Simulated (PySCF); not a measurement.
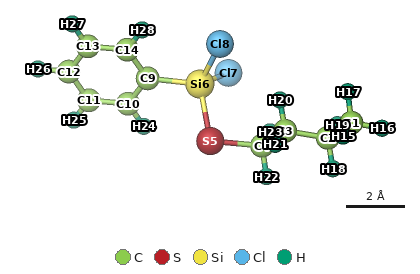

**Figure 1.** The structure (ball-and-stick view, seen at a tilt; atoms are numbered from 1 in the order of the input).

## What a change does: NMR shielding calculation on C$_{10}$H$_{14}$Cl$_{2}$SSi

System: C$_{10}$H$_{14}$Cl$_{2}$SSi, SMILES CCCCS[Si](Cl)(Cl)c1ccccc1.
Method of run 1: GIAO PBE0/pcSseg-1 NMR shielding, non-relativistic, gas phase (PySCF 2.14.0).

The geometry comes from this level: PBE0-D3(BJ)/def2-SVP. Text and figures count atoms from 1; the logs count them from 0 in places.

## The input, run 1
```
{"job": {"kind": "nmr", "xc": "PBE0", "basis": "pcSseg-1"}, "charge": 0, "multiplicity": 1}
C      5.093842     1.020446     0.035042
C      4.184342    -0.197663     0.062180
C      2.779299     0.121793     0.557937
C      1.879470    -1.100554     0.566881
S      0.212521    -0.797510     1.269441
Si    -0.846339     0.025698    -0.364555
Cl    -0.482737    -1.111509    -2.057106
Cl    -0.251529     1.947609    -0.860728
C     -2.647849     0.022811     0.073352
C     -3.243370    -1.180800     0.484485
C     -4.593207    -1.219145     0.822393
C     -5.362539    -0.057286     0.753731
C     -4.781165     1.142878     0.347942
C     -3.430119     1.183637     0.009646
H      5.197074     1.463545     1.038472
H      6.102860     0.764491    -0.321607
H      4.692939     1.802127    -0.629711
H      4.628953    -0.979304     0.703603
H      4.122278    -0.637918    -0.948687
H      2.330080     0.904708    -0.075327
H      2.826282     0.544813     1.575888
H      2.297861    -1.893673     1.206000
H      1.758376    -1.527124    -0.440932
H     -2.645329    -2.094519     0.545461
H     -5.047798    -2.159713     1.142179
H     -6.422071    -0.088337     1.019447
H     -5.382557     2.053422     0.294797
H     -2.976561     2.126046    -0.307212
```

The first line tells a small driver script what to run in PySCF; the rest is the geometry in Å.

Command:
```bash
OMP_NUM_THREADS=2 python <driver script> task.json out
```

Hardware: 2 CPU threads, shared host.

## Output, shortened to warnings, some set-up lines, iterations and results (run 1)
```
coarse grid: 26040 points
[...]
cycle   1  E = -1996.4149905206  dE =  1.801e+00  |g| = 5.520e-01  |ddm| = 5.087e+00
cycle   2  E = -1996.3880330432  dE =  2.696e-02  |g| = 6.612e-01  |ddm| = 1.387e+00
cycle   3  E = -1996.4986563431  dE = -1.106e-01  |g| = 8.426e-02  |ddm| = 8.018e-01
cycle   4  E = -1996.4998910588  dE = -1.235e-03  |g| = 5.545e-02  |ddm| = 1.742e-01
cycle   5  E = -1996.5007011091  dE = -8.101e-04  |g| = 1.536e-02  |ddm| = 6.948e-02
cycle   6  E = -1996.5007612243  dE = -6.012e-05  |g| = 3.341e-03  |ddm| = 1.769e-02
cycle   7  E = -1996.5007636727  dE = -2.448e-06  |g| = 1.349e-03  |ddm| = 4.247e-03
cycle   8  E = -1996.5844240209  dE = -5.835e-05  |g| = 1.139e-02  |ddm| = 5.415e-02
cycle   9  E = -1996.5844094325  dE =  1.459e-05  |g| = 1.342e-02  |ddm| = 2.512e-02
cycle  10  E = -1996.5844562210  dE = -4.679e-05  |g| = 1.108e-03  |ddm| = 1.443e-02
cycle  11  E = -1996.5844564601  dE = -2.391e-07  |g| = 5.370e-04  |ddm| = 1.995e-03
cycle  12  E = -1996.5844565358  dE = -7.564e-08  |g| = 1.295e-04  |ddm| = 6.701e-04
cycle  13  E = -1996.5844565398  dE = -3.998e-09  |g| = 4.562e-05  |ddm| = 1.654e-04
cycle  14  E = -1996.5844565403  dE = -5.248e-10  |g| = 8.967e-06  |ddm| = 5.255e-05
converged SCF energy = -1996.5844565403

GIAO shielding tensors (ppm)
atom      isotropic    diamagn.    paramagn.     s11        s22        s33       span
  0 C      168.190     241.342     -73.152    156.499    161.828    186.243     29.744
  1 C      158.110     246.366     -88.256    145.897    155.362    173.069     27.172
  2 C      145.656     252.193    -106.537    120.380    140.457    176.129     55.749
  3 C      149.746     255.792    -106.046    124.212    150.520    174.505     50.293
  4 S      543.811    1063.074    -519.262    458.786    546.411    626.237    167.451
  5 Si     314.594     881.742    -567.148    265.264    337.072    341.445     76.180
  6 Cl     825.978    1151.551    -325.572    661.943    836.093    979.899    317.957
  7 Cl     828.851    1152.580    -323.729    684.057    849.726    952.770    268.713
  8 C       48.220     264.694    -216.474    -38.082      5.533    177.209    215.291
  9 C       43.642     251.231    -207.589    -71.959     26.730    176.156    248.115
 10 C       50.665     252.553    -201.889    -61.370     37.372    175.991    237.362
 11 C       46.184     253.993    -207.808    -65.415     28.226    175.743    241.158
 12 C       51.115     252.606    -201.491    -59.779     37.251    175.873    235.652
 13 C       43.974     250.176    -206.202    -71.334     26.063    177.193    248.527
 14 H       30.301      26.069       4.231     26.107     28.441     36.353     10.246
 15 H       30.027      22.664       7.363     25.181     26.945     37.956     12.775
 16 H       30.246      27.686       2.560     25.501     29.593     35.646     10.145
 17 H       30.138      29.079       1.059     24.726     30.211     35.478     10.752
 18 H       30.051      30.732      -0.681     24.972     30.975     34.206      9.233
 19 H       29.410      35.664      -6.254     22.018     30.305     35.905     13.887
 20 H       29.863      34.749      -4.886     25.203     31.075     33.311      8.108
 21 H       28.803      34.523      -5.719     21.751     28.909     35.750     13.999
 22 H       28.353      35.599      -7.246     22.695     31.053     31.311      8.616
 23 H       23.405      33.138      -9.733     18.509     20.827     30.880     12.372
 24 H       23.715      27.898      -4.184     19.858     24.020     27.267      7.409
 25 H       23.664      24.788      -1.124     20.139     24.620     26.232      6.092
 26 H       23.734      27.330      -3.596     19.850     24.197     27.155      7.306
 27 H       23.304      32.602      -9.298     17.558     21.267     31.086     13.528
```

For run 2 the input was changed thus:
```diff
-"xc": "PBE0"
+"xc": "KT2"
+"pop": false
```

How does run 2 compare with run 1?

The total energies belong to different methods, so their difference says nothing on which is more stable or more accurate. The HOMO goes from −7.38 to −6.24 eV. The LUMO goes from −1.24 to −2.08 eV. The dipole moment goes from 1.17 to 1.13 D. Of all shieldings, the largest change is that of Cl7, by −28.5 ppm. The functional changes from PBE0 to KT2. Exact exchange removes part of the self-interaction error of semilocal functionals, which pushes filled and empty levels apart. The SCF takes 16 iterations against 14.

## Output, shortened to warnings, some set-up lines, iterations and results (run 2)
```
coarse grid: 26040 points
[...]
cycle   1  E = -2016.8572795129  dE =  1.474e+00  |g| = 7.175e-01  |ddm| = 5.192e+00
cycle   2  E = -2016.6964637700  dE =  1.608e-01  |g| = 1.058e+00  |ddm| = 1.984e+00
cycle   3  E = -2016.9892201148  dE = -2.928e-01  |g| = 1.710e-01  |ddm| = 1.352e+00
cycle   4  E = -2016.9958509221  dE = -6.631e-03  |g| = 7.918e-02  |ddm| = 3.257e-01
cycle   5  E = -2016.9975594685  dE = -1.709e-03  |g| = 2.564e-02  |ddm| = 1.130e-01
[... 6 lines ...]
cycle  12  E = -2017.0667689401  dE = -1.289e-05  |g| = 2.218e-03  |ddm| = 9.823e-03
cycle  13  E = -2017.0667703311  dE = -1.391e-06  |g| = 5.059e-04  |ddm| = 3.021e-03
cycle  14  E = -2017.0667703904  dE = -5.932e-08  |g| = 2.337e-04  |ddm| = 7.957e-04
cycle  15  E = -2017.0667704057  dE = -1.529e-08  |g| = 4.241e-05  |ddm| = 3.006e-04
cycle  16  E = -2017.0667704062  dE = -4.352e-10  |g| = 1.602e-05  |ddm| = 6.810e-05
converged SCF energy = -2017.0667704062

GIAO shielding tensors (ppm)
atom      isotropic    diamagn.    paramagn.     s11        s22        s33       span
  0 C      166.559     242.440     -75.881    154.347    159.632    185.699     31.352
  1 C      155.264     247.659     -92.396    142.264    152.930    170.597     28.332
  2 C      141.683     253.134    -111.451    115.314    136.594    173.140     57.826
  3 C      146.614     256.976    -110.362    120.596    147.465    171.780     51.184
  4 S      524.060    1065.360    -541.301    447.721    535.094    589.364    141.643
  5 Si     326.997     885.394    -558.397    278.197    348.167    354.625     76.428
  6 Cl     797.470    1153.723    -356.253    623.336    809.035    960.038    336.702
  7 Cl     802.383    1154.786    -352.403    648.401    824.757    933.990    285.589
  8 C       55.744     264.977    -209.233    -21.241     17.768    170.705    191.946
  9 C       54.073     252.061    -197.988    -50.141     41.017    171.343    221.484
 10 C       59.778     252.172    -192.394    -42.513     50.221    171.626    214.139
 11 C       56.284     253.439    -197.155    -45.247     42.367    171.733    216.979
 12 C       60.239     252.083    -191.843    -40.802     50.087    171.433    212.235
 13 C       54.336     251.148    -196.812    -50.085     40.022    173.073    223.157
 14 H       30.208      26.270       3.938     26.243     28.366     36.014      9.771
 15 H       29.895      21.981       7.913     25.222     26.947     37.515     12.293
 16 H       30.154      28.489       1.664     25.649     29.494     35.318      9.669
 17 H       29.988      28.776       1.212     24.847     30.101     35.015     10.169
 18 H       29.882      31.155      -1.273     25.051     30.832     33.763      8.712
 19 H       29.262      36.547      -7.285     22.243     29.983     35.561     13.318
 20 H       29.726      34.911      -5.185     25.474     30.843     32.861      7.387
 21 H       28.621      34.379      -5.758     21.831     28.809     35.224     13.393
 22 H       28.108      36.212      -8.104     22.698     30.575     31.050      8.351
 23 H       23.626      33.826     -10.200     18.755     21.515     30.608     11.853
 24 H       23.951      27.898      -3.948     20.172     24.535     27.145      6.974
 25 H       23.924      24.562      -0.638     20.465     25.253     26.054      5.589
 26 H       23.968      27.337      -3.369     20.160     24.707     27.036      6.876
 27 H       23.555      33.351      -9.795     17.872     21.945     30.848     12.977
```

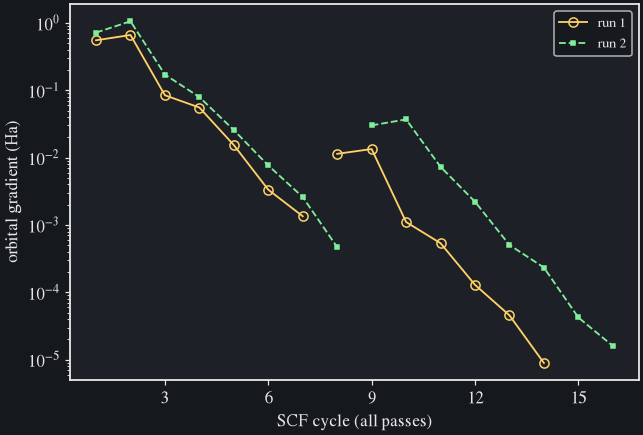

**Figure 2.** Convergence of the two runs: orbital gradient against the SCF cycle. A break in a curve parts two SCF passes (coarse and final grid). Run 1 takes 14 cycles in all, and run 2 takes 16.

## The two runs side by side

| quantity | run 1 | run 2 |
| --- | --- | --- |
| outcome | converged | converged |
| total energy (hartree) | −1996.584457 | −2017.066770 |
| HOMO (eV) | −7.38 | −6.24 |
| LUMO (eV) | −1.24 | −2.08 |
| dipole moment (D) | 1.17 | 1.13 |
| shielding of S5 (ppm) | 543.8 | 524.1 |
| shielding of Si6 (ppm) | 314.6 | 327.0 |
| shielding of Cl7 (ppm) | 826.0 | 797.5 |
| shielding of Cl8 (ppm) | 828.9 | 802.4 |
| shielding of C10 (ppm) | 43.6 | 54.1 |
| shielding of C12 (ppm) | 46.2 | 56.3 |
| shielding of C14 (ppm) | 44.0 | 54.3 |
| SCF iterations | 14 | 16 |
| basis functions | 336 | 336 |
| wall time (shared host) | 1.7 min | 87 s |

Hardware for the timed runs behind this: 2 threads of Intel Xeon Platinum 8488C. The machines were shared with other jobs.
